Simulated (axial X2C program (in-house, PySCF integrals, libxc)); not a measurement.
HsS: relativistic diatomic calculation

HsS, single determinant with Ω = 0. Computed at this level: PBE0, two-component X2C with atomic mean-field Coulomb and Gaunt terms, Hs dyall-v2z, S dyall-v2z (cores contracted) (axial X2C program (in-house, PySCF integrals, libxc)).

Input:
```
{"zs": [108, 16], "q": 0, "bas": ["dyall-v2z", "dyall-v2z"], "levels": ["PBE0", "HF", "LDA", "r2SCAN0"], "cc": false, "r0": 2.19, "npts": 10, "nst": 2, "ntry": 6, "opt": {"nrad": 45, "nth": 6}}
```

The line is the task of a batch: nuclear charges, charge, bases, the levels to run, a first guess of the distance and further settings. This report covers PBE0 with spin-orbit coupling. The log is that of the reference distance 2.158 Å.

The run was one of a batch that the task file lists, launched with:
```bash
python <driver script> task.json out
```

The program's output:
```
two-component X2C + atomic mean field  PBE0
basis functions 197  fitting functions 1074  grid points 456
iter        total energy     max residual
   1     -43175.393652090     1.24e+01
   2     -43175.518156485     3.24e-03
   3     -43175.517330741     7.45e-03
   4     -43175.518356633     1.96e-03
   5     -43175.518410583     9.24e-04
   6     -43175.518427061     2.45e-04
   7     -43175.518428436     1.82e-05
   8     -43175.518428449     1.14e-05
   9     -43175.518428452     3.00e-06
  10     -43175.518428453     6.78e-07
converged
one-electron -58955.38516395  Coulomb 16104.76085682  exact exchange -169.95320737  xc functional -524.03659680  nuclear repulsion 423.73411514  atomic mean-field constant -54.63843229
```

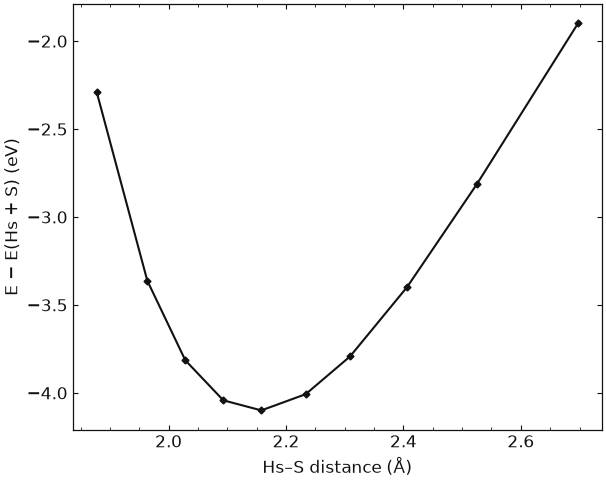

*Energy at 10 bond lengths, for one set of occupations held fixed; the line joins the points.*

A polynomial of degree 6 through 9 points gives rₑ = 2.152 Å, ωₑ = 544.7 cm⁻¹, ωₑxₑ = 1.2 cm⁻¹ and Bₑ = 0.1274 cm⁻¹. The minimum lies 4.10 eV below Hs + S, each computed as one determinant at the same level.

Outcome:

- outcome: converged
- bond length rₑ: 2.152 Å
- ωₑ: 544.7 cm⁻¹
- energy at the minimum: −43175.51845 hartree
- depth below the fragments: 4.10 eV
- hardware: 1 thread of Arm Neoverse N1, 98 GiB of memory available, shared host
- wall time: 8.4 s
- peak memory: 0.35 GiB

What is odd here:

The input is odd on purpose: coarse grid (nrad = 45.0) (nth = 6.0). The program ran to the end. Its numbers are those of the input as typed; this run alone doesn't show how far the oddity moves them.
